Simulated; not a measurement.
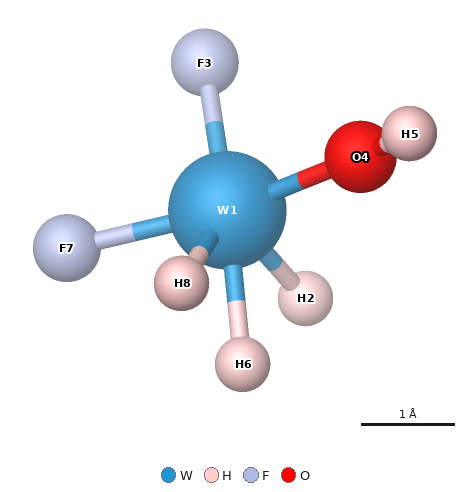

*The structure as given in the input (ball-and-stick view, seen at a tilt; atoms are numbered from 1 in the order of the input). Sticks mark near contacts.*

Run report: WH4OF2, molecular dynamics (part 1 of 3)

The run: molecular dynamics of WH4OF2. Method and program: RKS B3LYP-D4/def2-SVP.

It belongs to a series of runs on one base structure; here: dynamics from the start. Figures and captions count atoms from 1; the log counts them from 0 in places.

**The input**
```yaml
crystal:
  periodic: [false, false, false]
  atoms:
    - { symbol: W, position_ang: [0.173049, 0.040586, -0.032808] }
    - { symbol: H, position_ang: [-0.465476, -0.021018, 1.51492] }
    - { symbol: F, position_ang: [2.063669, 0.04119, 0.36624] }
    - { symbol: O, position_ang: [-0.010218, 1.843992, -0.283349] }
    - { symbol: H, position_ang: [-0.196832, 2.675987, -0.731713] }
    - { symbol: H, position_ang: [-1.510489, -0.301685, 0.096987] }
    - { symbol: F, position_ang: [0.401688, -1.77259, -0.352902] }
    - { symbol: H, position_ang: [-0.95969, -0.139362, -1.287375] }
basis:
  gaussian: { orbitals: def2-SVP }
hamiltonian:
  xc: b3lyp
  dispersion: d4
md:
  timestep: 0.25
  n_steps: 300
  ensemble: nvt_langevin
  temperature: 500.0
  initial_velocities: maxwell_boltzmann
  seed: 891707
  friction: 0.001
```

Hardware: 1 thread of Arm Neoverse V1, 24 GiB of memory available, shared host.

Command:
```bash
dft run input.yaml --threads 1 --pin off --max-ram 2048MiB --backend cpu --events-out ev --progress --plain --runs-dir out
```

**Output**
```
Engine: dft, aarch64-unknown-linux-gnu
Functional definition: B3LYP
  parameter a0 = 0.2
  parameter ax = 0.72
  parameter ac = 0.81
  exchange = (1 - a0 - ax)*slater_x + ax*b88_x + a0*exact_x
  correlation = (1 - ac)*vwn_rpa_c + ac*lyp_c
992 factors; integrals over basis functions are off by at most 4.7e-4 eV
mean field evaluation 1: about -9361.0269 eV, gradient 6.7e1 eV
mean field evaluation 2: about -9304.5721 eV, gradient 1.9e2 eV
mean field evaluation 4: about -9368.3115 eV, gradient 1.4e1 eV
mean field evaluation 8: about -9368.7183 eV, gradient 3.7e-1 eV
mean field evaluation 16: about -9368.7186 eV, gradient 3.0e-5 eV
mean field -9368.71864944 eV, -344.2940600213 hartree, gradient 3.0e-5 eV, S^2 0.000000; 0 other end points of the search recorded, 0 dependent functions left out
the calculation of the forces begins
reference -9368.71894988 eV, -344.2940710623 hartree; 22, 22 occupied and 72, 72 virtual orbitals, 992 factors
md step     0: t =     0.00 fs  T =   437.5 K  F+E_penalty+E_count = -9368.94725685 eV  E_kin = 0.452410 eV  (30 SCF iters)
these checks for a lower state are left out or cut short: starts, cluster_reference, orbital_swaps, neighbouring_geometries, increment
992 factors; integrals over basis functions are off by at most 5.1e-4 eV
mean field -9368.71761741 eV, -344.2940220948 hartree, gradient 1.7e-5 eV, S^2 0.000000; 0 other end points of the search recorded, 0 dependent functions left out
the calculation of the forces begins
reference -9368.71791781 eV, -344.2940331344 hartree; 22, 22 occupied and 72, 72 virtual orbitals, 992 factors
md step     1: t =     0.25 fs  T =   445.1 K  F+E_penalty+E_count = -9368.94641494 eV  E_kin = 0.460310 eV  (36 SCF iters, 7 dispersion substeps)
[... from here on the SCF iterations and repeated set-up lines of each step are left out, up to the last step ...]
md step     2: t =     0.50 fs  T =   434.9 K  F+E_penalty+E_count = -9368.94377643 eV  E_kin = 0.449691 eV  (36 SCF iters, 7 dispersion substeps)
md step     3: t =     0.75 fs  T =   436.9 K  F+E_penalty+E_count = -9368.93931672 eV  E_kin = 0.451820 eV  (35 SCF iters, 7 dispersion substeps)
md step     4: t =     1.00 fs  T =   427.8 K  F+E_penalty+E_count = -9368.93314026 eV  E_kin = 0.442412 eV  (36 SCF iters, 7 dispersion substeps)
md step     5: t =     1.25 fs  T =   424.6 K  F+E_penalty+E_count = -9368.92536819 eV  E_kin = 0.439052 eV  (36 SCF iters, 7 dispersion substeps)
md step     6: t =     1.50 fs  T =   413.4 K  F+E_penalty+E_count = -9368.91614930 eV  E_kin = 0.427445 eV  (35 SCF iters, 7 dispersion substeps)
md step     7: t =     1.75 fs  T =   396.8 K  F+E_penalty+E_count = -9368.90579530 eV  E_kin = 0.410295 eV  (36 SCF iters, 7 dispersion substeps)
md step     8: t =     2.00 fs  T =   382.2 K  F+E_penalty+E_count = -9368.89465185 eV  E_kin = 0.395190 eV  (36 SCF iters, 7 dispersion substeps)
md step     9: t =     2.25 fs  T =   377.3 K  F+E_penalty+E_count = -9368.88305852 eV  E_kin = 0.390176 eV  (36 SCF iters, 7 dispersion substeps)
md step    10: t =     2.50 fs  T =   370.0 K  F+E_penalty+E_count = -9368.87125947 eV  E_kin = 0.382612 eV  (35 SCF iters, 7 dispersion substeps)
md step    11: t =     2.75 fs  T =   358.0 K  F+E_penalty+E_count = -9368.85954698 eV  E_kin = 0.370249 eV  (36 SCF iters, 7 dispersion substeps)
md step    12: t =     3.00 fs  T =   344.8 K  F+E_penalty+E_count = -9368.84822645 eV  E_kin = 0.356505 eV  (35 SCF iters, 7 dispersion substeps)
md step    13: t =     3.25 fs  T =   339.4 K  F+E_penalty+E_count = -9368.83757856 eV  E_kin = 0.350929 eV  (37 SCF iters, 7 dispersion substeps)
md step    14: t =     3.50 fs  T =   329.2 K  F+E_penalty+E_count = -9368.82772689 eV  E_kin = 0.340376 eV  (37 SCF iters, 7 dispersion substeps)
md step    15: t =     3.75 fs  T =   324.2 K  F+E_penalty+E_count = -9368.81879259 eV  E_kin = 0.335212 eV  (35 SCF iters, 7 dispersion substeps)
md step    16: t =     4.00 fs  T =   317.6 K  F+E_penalty+E_count = -9368.81093961 eV  E_kin = 0.328407 eV  (30 SCF iters, 7 dispersion substeps)
md step    17: t =     4.25 fs  T =   312.3 K  F+E_penalty+E_count = -9368.80407703 eV  E_kin = 0.322960 eV  (36 SCF iters, 7 dispersion substeps)
md step    18: t =     4.50 fs  T =   305.2 K  F+E_penalty+E_count = -9368.79812593 eV  E_kin = 0.315633 eV  (37 SCF iters, 7 dispersion substeps)
md step    19: t =     4.75 fs  T =   296.8 K  F+E_penalty+E_count = -9368.79296029 eV  E_kin = 0.306910 eV  (37 SCF iters, 7 dispersion substeps)
md step    20: t =     5.00 fs  T =   298.4 K  F+E_penalty+E_count = -9368.78848332 eV  E_kin = 0.308530 eV  (37 SCF iters, 7 dispersion substeps)
md step    21: t =     5.25 fs  T =   293.8 K  F+E_penalty+E_count = -9368.78476572 eV  E_kin = 0.303804 eV  (37 SCF iters, 7 dispersion substeps)
md step    22: t =     5.50 fs  T =   295.8 K  F+E_penalty+E_count = -9368.78151739 eV  E_kin = 0.305896 eV  (37 SCF iters, 7 dispersion substeps)
md step    23: t =     5.75 fs  T =   292.1 K  F+E_penalty+E_count = -9368.77838398 eV  E_kin = 0.302006 eV  (36 SCF iters, 7 dispersion substeps)
md step    24: t =     6.00 fs  T =   291.7 K  F+E_penalty+E_count = -9368.77514841 eV  E_kin = 0.301609 eV  (37 SCF iters, 7 dispersion substeps)
md step    25: t =     6.25 fs  T =   283.1 K  F+E_penalty+E_count = -9368.77159187 eV  E_kin = 0.292799 eV  (37 SCF iters, 7 dispersion substeps)
md step    26: t =     6.50 fs  T =   278.9 K  F+E_penalty+E_count = -9368.76771248 eV  E_kin = 0.288416 eV  (37 SCF iters, 7 dispersion substeps)
md step    27: t =     6.75 fs  T =   275.4 K  F+E_penalty+E_count = -9368.76334921 eV  E_kin = 0.284791 eV  (37 SCF iters, 7 dispersion substeps)
md step    28: t =     7.00 fs  T =   276.5 K  F+E_penalty+E_count = -9368.75855126 eV  E_kin = 0.285926 eV  (37 SCF iters, 7 dispersion substeps)
md step    29: t =     7.25 fs  T =   273.1 K  F+E_penalty+E_count = -9368.75333195 eV  E_kin = 0.282448 eV  (36 SCF iters, 7 dispersion substeps)
md step    30: t =     7.50 fs  T =   265.7 K  F+E_penalty+E_count = -9368.74754213 eV  E_kin = 0.274787 eV  (37 SCF iters, 7 dispersion substeps)
md step    31: t =     7.75 fs  T =   263.9 K  F+E_penalty+E_count = -9368.74128627 eV  E_kin = 0.272935 eV  (36 SCF iters, 7 dispersion substeps)
md step    32: t =     8.00 fs  T =   254.9 K  F+E_penalty+E_count = -9368.73464258 eV  E_kin = 0.263609 eV  (36 SCF iters, 7 dispersion substeps)
md step    33: t =     8.25 fs  T =   247.1 K  F+E_penalty+E_count = -9368.72767236 eV  E_kin = 0.255541 eV  (31 SCF iters, 7 dispersion substeps)
md step    34: t =     8.50 fs  T =   241.8 K  F+E_penalty+E_count = -9368.72047106 eV  E_kin = 0.250060 eV  (37 SCF iters, 7 dispersion substeps)
md step    35: t =     8.75 fs  T =   235.8 K  F+E_penalty+E_count = -9368.71301265 eV  E_kin = 0.243825 eV  (37 SCF iters, 7 dispersion substeps)
md step    36: t =     9.00 fs  T =   232.9 K  F+E_penalty+E_count = -9368.70532141 eV  E_kin = 0.240862 eV  (37 SCF iters, 7 dispersion substeps)
md step    37: t =     9.25 fs  T =   229.2 K  F+E_penalty+E_count = -9368.69779167 eV  E_kin = 0.237043 eV  (38 SCF iters, 7 dispersion substeps)
md step    38: t =     9.50 fs  T =   222.7 K  F+E_penalty+E_count = -9368.69067484 eV  E_kin = 0.230320 eV  (38 SCF iters, 7 dispersion substeps)
md step    39: t =     9.75 fs  T =   218.0 K  F+E_penalty+E_count = -9368.68423465 eV  E_kin = 0.225445 eV  (38 SCF iters, 7 dispersion substeps)
md step    40: t =    10.00 fs  T =   214.6 K  F+E_penalty+E_count = -9368.67865781 eV  E_kin = 0.221927 eV  (38 SCF iters, 7 dispersion substeps)
md step    41: t =    10.25 fs  T =   206.4 K  F+E_penalty+E_count = -9368.67392043 eV  E_kin = 0.213467 eV  (38 SCF iters, 7 dispersion substeps)
md step    42: t =    10.50 fs  T =   197.6 K  F+E_penalty+E_count = -9368.67007673 eV  E_kin = 0.204310 eV  (38 SCF iters, 7 dispersion substeps)
md step    43: t =    10.75 fs  T =   195.2 K  F+E_penalty+E_count = -9368.66730752 eV  E_kin = 0.201898 eV  (38 SCF iters, 7 dispersion substeps)
md step    44: t =    11.00 fs  T =   198.1 K  F+E_penalty+E_count = -9368.66577872 eV  E_kin = 0.204875 eV  (38 SCF iters, 7 dispersion substeps)
md step    45: t =    11.25 fs  T =   206.6 K  F+E_penalty+E_count = -9368.66541929 eV  E_kin = 0.213651 eV  (38 SCF iters, 7 dispersion substeps)
md step    46: t =    11.50 fs  T =   209.4 K  F+E_penalty+E_count = -9368.66618895 eV  E_kin = 0.216493 eV  (39 SCF iters, 7 dispersion substeps)
md step    47: t =    11.75 fs  T =   207.8 K  F+E_penalty+E_count = -9368.66821918 eV  E_kin = 0.214862 eV  (39 SCF iters, 7 dispersion substeps)
md step    48: t =    12.00 fs  T =   206.0 K  F+E_penalty+E_count = -9368.67151262 eV  E_kin = 0.212973 eV  (39 SCF iters, 7 dispersion substeps)
md step    49: t =    12.25 fs  T =   213.8 K  F+E_penalty+E_count = -9368.67615423 eV  E_kin = 0.221118 eV  (39 SCF iters, 7 dispersion substeps)
md step    50: t =    12.50 fs  T =   217.6 K  F+E_penalty+E_count = -9368.68217205 eV  E_kin = 0.224991 eV  (30 SCF iters, 7 dispersion substeps)
md step    51: t =    12.75 fs  T =   224.1 K  F+E_penalty+E_count = -9368.68930503 eV  E_kin = 0.231734 eV  (39 SCF iters, 7 dispersion substeps)
md step    52: t =    13.00 fs  T =   230.6 K  F+E_penalty+E_count = -9368.69738949 eV  E_kin = 0.238471 eV  (38 SCF iters, 7 dispersion substeps)
md step    53: t =    13.25 fs  T =   242.5 K  F+E_penalty+E_count = -9368.70625494 eV  E_kin = 0.250765 eV  (38 SCF iters, 7 dispersion substeps)
md step    54: t =    13.50 fs  T =   250.1 K  F+E_penalty+E_count = -9368.71578457 eV  E_kin = 0.258600 eV  (38 SCF iters, 7 dispersion substeps)
md step    55: t =    13.75 fs  T =   260.4 K  F+E_penalty+E_count = -9368.72585182 eV  E_kin = 0.269242 eV  (37 SCF iters, 7 dispersion substeps)
md step    56: t =    14.00 fs  T =   276.8 K  F+E_penalty+E_count = -9368.73639262 eV  E_kin = 0.286268 eV  (38 SCF iters, 7 dispersion substeps)
md step    57: t =    14.25 fs  T =   283.2 K  F+E_penalty+E_count = -9368.74704840 eV  E_kin = 0.292872 eV  (38 SCF iters, 7 dispersion substeps)
md step    58: t =    14.50 fs  T =   296.1 K  F+E_penalty+E_count = -9368.75733019 eV  E_kin = 0.306169 eV  (38 SCF iters, 7 dispersion substeps)
md step    59: t =    14.75 fs  T =   303.7 K  F+E_penalty+E_count = -9368.76707579 eV  E_kin = 0.314074 eV  (38 SCF iters, 7 dispersion substeps)
md step    60: t =    15.00 fs  T =   310.8 K  F+E_penalty+E_count = -9368.77616905 eV  E_kin = 0.321402 eV  (35 SCF iters, 7 dispersion substeps)
md step    61: t =    15.25 fs  T =   320.4 K  F+E_penalty+E_count = -9368.78438970 eV  E_kin = 0.331324 eV  (36 SCF iters, 7 dispersion substeps)
md step    62: t =    15.50 fs  T =   326.1 K  F+E_penalty+E_count = -9368.79157303 eV  E_kin = 0.337221 eV  (36 SCF iters, 7 dispersion substeps)
md step    63: t =    15.75 fs  T =   327.7 K  F+E_penalty+E_count = -9368.79764400 eV  E_kin = 0.338825 eV  (36 SCF iters, 7 dispersion substeps)
md step    64: t =    16.00 fs  T =   332.0 K  F+E_penalty+E_count = -9368.80251466 eV  E_kin = 0.343323 eV  (35 SCF iters, 7 dispersion substeps)
md step    65: t =    16.25 fs  T =   328.9 K  F+E_penalty+E_count = -9368.80602290 eV  E_kin = 0.340156 eV  (36 SCF iters, 7 dispersion substeps)
md step    66: t =    16.50 fs  T =   332.0 K  F+E_penalty+E_count = -9368.80807335 eV  E_kin = 0.343330 eV  (35 SCF iters, 7 dispersion substeps)
md step    67: t =    16.75 fs  T =   336.7 K  F+E_penalty+E_count = -9368.80869977 eV  E_kin = 0.348147 eV  (30 SCF iters, 7 dispersion substeps)
md step    68: t =    17.00 fs  T =   335.4 K  F+E_penalty+E_count = -9368.80787440 eV  E_kin = 0.346785 eV  (36 SCF iters, 7 dispersion substeps)
md step    69: t =    17.25 fs  T =   331.7 K  F+E_penalty+E_count = -9368.80572961 eV  E_kin = 0.343017 eV  (36 SCF iters, 7 dispersion substeps)
md step    70: t =    17.50 fs  T =   329.2 K  F+E_penalty+E_count = -9368.80249123 eV  E_kin = 0.340391 eV  (35 SCF iters, 7 dispersion substeps)
md step    71: t =    17.75 fs  T =   319.5 K  F+E_penalty+E_count = -9368.79839992 eV  E_kin = 0.330406 eV  (36 SCF iters, 7 dispersion substeps)
md step    72: t =    18.00 fs  T =   311.1 K  F+E_penalty+E_count = -9368.79375397 eV  E_kin = 0.321693 eV  (36 SCF iters, 7 dispersion substeps)
md step    73: t =    18.25 fs  T =   301.7 K  F+E_penalty+E_count = -9368.78881199 eV  E_kin = 0.311949 eV  (38 SCF iters, 7 dispersion substeps)
md step    74: t =    18.50 fs  T =   300.7 K  F+E_penalty+E_count = -9368.78384101 eV  E_kin = 0.310934 eV  (38 SCF iters, 7 dispersion substeps)
md step    75: t =    18.75 fs  T =   300.4 K  F+E_penalty+E_count = -9368.77903266 eV  E_kin = 0.310684 eV  (37 SCF iters, 7 dispersion substeps)
md step    76: t =    19.00 fs  T =   302.1 K  F+E_penalty+E_count = -9368.77465153 eV  E_kin = 0.312443 eV  (37 SCF iters, 7 dispersion substeps)
md step    77: t =    19.25 fs  T =   302.2 K  F+E_penalty+E_count = -9368.77072528 eV  E_kin = 0.312454 eV  (37 SCF iters, 7 dispersion substeps)
md step    78: t =    19.50 fs  T =   299.5 K  F+E_penalty+E_count = -9368.76724505 eV  E_kin = 0.309669 eV  (37 SCF iters, 7 dispersion substeps)
md step    79: t =    19.75 fs  T =   295.6 K  F+E_penalty+E_count = -9368.76427945 eV  E_kin = 0.305705 eV  (37 SCF iters, 7 dispersion substeps)
md step    80: t =    20.00 fs  T =   297.7 K  F+E_penalty+E_count = -9368.76178063 eV  E_kin = 0.307857 eV  (37 SCF iters, 7 dispersion substeps)
md step    81: t =    20.25 fs  T =   299.7 K  F+E_penalty+E_count = -9368.75969977 eV  E_kin = 0.309913 eV  (38 SCF iters, 7 dispersion substeps)
md step    82: t =    20.50 fs  T =   293.7 K  F+E_penalty+E_count = -9368.75805377 eV  E_kin = 0.303758 eV  (38 SCF iters, 7 dispersion substeps)
md step    83: t =    20.75 fs  T =   300.7 K  F+E_penalty+E_count = -9368.75696230 eV  E_kin = 0.310976 eV  (38 SCF iters, 7 dispersion substeps)
md step    84: t =    21.00 fs  T =   300.2 K  F+E_penalty+E_count = -9368.75625083 eV  E_kin = 0.310441 eV  (31 SCF iters, 7 dispersion substeps)
md step    85: t =    21.25 fs  T =   298.9 K  F+E_penalty+E_count = -9368.75560464 eV  E_kin = 0.309131 eV  (36 SCF iters, 7 dispersion substeps)
md step    86: t =    21.50 fs  T =   298.1 K  F+E_penalty+E_count = -9368.75497511 eV  E_kin = 0.308249 eV  (36 SCF iters, 7 dispersion substeps)
md step    87: t =    21.75 fs  T =   294.7 K  F+E_penalty+E_count = -9368.75439027 eV  E_kin = 0.304694 eV  (36 SCF iters, 7 dispersion substeps)
md step    88: t =    22.00 fs  T =   291.0 K  F+E_penalty+E_count = -9368.75370953 eV  E_kin = 0.300925 eV  (36 SCF iters, 7 dispersion substeps)
md step    89: t =    22.25 fs  T =   290.6 K  F+E_penalty+E_count = -9368.75260017 eV  E_kin = 0.300527 eV  (35 SCF iters, 7 dispersion substeps)
md step    90: t =    22.50 fs  T =   287.8 K  F+E_penalty+E_count = -9368.75083726 eV  E_kin = 0.297601 eV  (36 SCF iters, 7 dispersion substeps)
md step    91: t =    22.75 fs  T =   285.0 K  F+E_penalty+E_count = -9368.74836024 eV  E_kin = 0.294747 eV  (37 SCF iters, 7 dispersion substeps)
md step    92: t =    23.00 fs  T =   287.3 K  F+E_penalty+E_count = -9368.74511809 eV  E_kin = 0.297104 eV  (36 SCF iters, 7 dispersion substeps)
md step    93: t =    23.25 fs  T =   280.7 K  F+E_penalty+E_count = -9368.74110790 eV  E_kin = 0.290301 eV  (36 SCF iters, 7 dispersion substeps)
md step    94: t =    23.50 fs  T =   267.9 K  F+E_penalty+E_count = -9368.73642895 eV  E_kin = 0.277078 eV  (36 SCF iters, 7 dispersion substeps)
md step    95: t =    23.75 fs  T =   258.5 K  F+E_penalty+E_count = -9368.73120057 eV  E_kin = 0.267263 eV  (37 SCF iters, 7 dispersion substeps)
md step    96: t =    24.00 fs  T =   260.5 K  F+E_penalty+E_count = -9368.72547336 eV  E_kin = 0.269401 eV  (37 SCF iters, 7 dispersion substeps)
md step    97: t =    24.25 fs  T =   252.5 K  F+E_penalty+E_count = -9368.71939429 eV  E_kin = 0.261082 eV  (37 SCF iters, 7 dispersion substeps)
md step    98: t =    24.50 fs  T =   248.2 K  F+E_penalty+E_count = -9368.71309871 eV  E_kin = 0.256690 eV  (37 SCF iters, 7 dispersion substeps)
md step    99: t =    24.75 fs  T =   239.8 K  F+E_penalty+E_count = -9368.70674624 eV  E_kin = 0.247999 eV  (36 SCF iters, 7 dispersion substeps)
md step   100: t =    25.00 fs  T =   234.6 K  F+E_penalty+E_count = -9368.70054512 eV  E_kin = 0.242569 eV  (36 SCF iters, 7 dispersion substeps)
md step   101: t =    25.25 fs  T =   223.1 K  F+E_penalty+E_count = -9368.69452424 eV  E_kin = 0.230706 eV  (36 SCF iters, 7 dispersion substeps)
md step   102: t =    25.50 fs  T =   216.1 K  F+E_penalty+E_count = -9368.68880449 eV  E_kin = 0.223447 eV  (33 SCF iters, 7 dispersion substeps)
md step   103: t =    25.75 fs  T =   213.3 K  F+E_penalty+E_count = -9368.68356866 eV  E_kin = 0.220580 eV  (38 SCF iters, 7 dispersion substeps)
md step   104: t =    26.00 fs  T =   209.5 K  F+E_penalty+E_count = -9368.67894637 eV  E_kin = 0.216635 eV  (38 SCF iters, 7 dispersion substeps)
md step   105: t =    26.25 fs  T =   208.9 K  F+E_penalty+E_count = -9368.67514729 eV  E_kin = 0.216055 eV  (38 SCF iters, 7 dispersion substeps)
md step   106: t =    26.50 fs  T =   208.5 K  F+E_penalty+E_count = -9368.67230569 eV  E_kin = 0.215598 eV  (38 SCF iters, 7 dispersion substeps)
md step   107: t =    26.75 fs  T =   206.4 K  F+E_penalty+E_count = -9368.67043016 eV  E_kin = 0.213384 eV  (39 SCF iters, 7 dispersion substeps)
md step   108: t =    27.00 fs  T =   207.9 K  F+E_penalty+E_count = -9368.66958802 eV  E_kin = 0.215023 eV  (39 SCF iters, 7 dispersion substeps)
md step   109: t =    27.25 fs  T =   207.6 K  F+E_penalty+E_count = -9368.66980475 eV  E_kin = 0.214633 eV  (39 SCF iters, 7 dispersion substeps)
md step   110: t =    27.50 fs  T =   212.6 K  F+E_penalty+E_count = -9368.67113981 eV  E_kin = 0.219877 eV  (39 SCF iters, 7 dispersion substeps)
md step   111: t =    27.75 fs  T =   214.9 K  F+E_penalty+E_count = -9368.67374308 eV  E_kin = 0.222257 eV  (39 SCF iters, 7 dispersion substeps)
md step   112: t =    28.00 fs  T =   216.7 K  F+E_penalty+E_count = -9368.67763742 eV  E_kin = 0.224045 eV  (39 SCF iters, 7 dispersion substeps)
md step   113: t =    28.25 fs  T =   221.7 K  F+E_penalty+E_count = -9368.68274024 eV  E_kin = 0.229286 eV  (39 SCF iters, 7 dispersion substeps)
md step   114: t =    28.50 fs  T =   224.9 K  F+E_penalty+E_count = -9368.68887642 eV  E_kin = 0.232525 eV  (37 SCF iters, 7 dispersion substeps)
md step   115: t =    28.75 fs  T =   229.1 K  F+E_penalty+E_count = -9368.69582283 eV  E_kin = 0.236949 eV  (38 SCF iters, 7 dispersion substeps)
md step   116: t =    29.00 fs  T =   241.0 K  F+E_penalty+E_count = -9368.70337912 eV  E_kin = 0.249184 eV  (38 SCF iters, 7 dispersion substeps)
md step   117: t =    29.25 fs  T =   246.9 K  F+E_penalty+E_count = -9368.71139512 eV  E_kin = 0.255300 eV  (37 SCF iters, 7 dispersion substeps)
md step   118: t =    29.50 fs  T =   255.7 K  F+E_penalty+E_count = -9368.71968351 eV  E_kin = 0.264368 eV  (37 SCF iters, 7 dispersion substeps)
```

Cost: the B3LYP-D4/def2-SVP dynamics run behind this (8 atoms in its input) needed 26 min of wall time on one thread of Arm Neoverse V1. The machine was shared, and the program was a development build.
